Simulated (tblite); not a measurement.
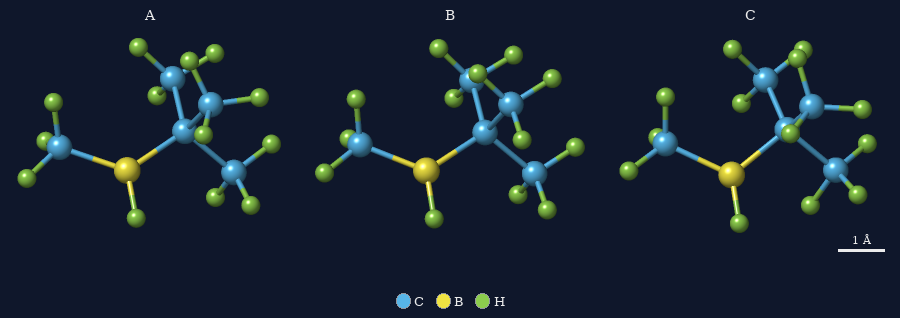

3 geometries from one relaxation of C$_{5}$H$_{13}$B, in shuffled order. The picture is a ball-and-stick view, seen at a tilt.

All numbers below come from tblite 0.8.0, GFN2-xTB geometry optimisation, gas phase. 

Question: Put them in the order of the run, from the start to the converged end.

Answer: C, A, B. They are steps 0, 26, 84, at +15.9 kcal/mol, +1.49 kcal/mol relative to the last. An H atom moves most after the best rigid fit: 0.77 Å. By element the largest moves are H 0.77 Å, B 0.19 Å, C 0.16 Å. Near-neighbour distances that change, for instance: B–C 1.610 → 1.570 Å, C–H 1.125 → 1.087 Å, C–C 1.509 → 1.543 Å, C–H 1.104 → 1.088 Å. Among the angles between lasting bonds that change: C–B–C 113.9° → 121.6°, B–C–C 104.5° → 111.7°, H–C–H 114.6° → 108.4°. Groups turn about C–C by about 45°, C–C by about 25°. Over 84 geometry steps the energy falls by 15.9 kcal/mol.

Run time: the GFN2-xTB geometry optimisation behind this (19 atoms in its input) took 0.35 s of wall time on one thread of Arm Neoverse V2, with a peak memory of 0.18 GiB. The host was shared with other jobs.
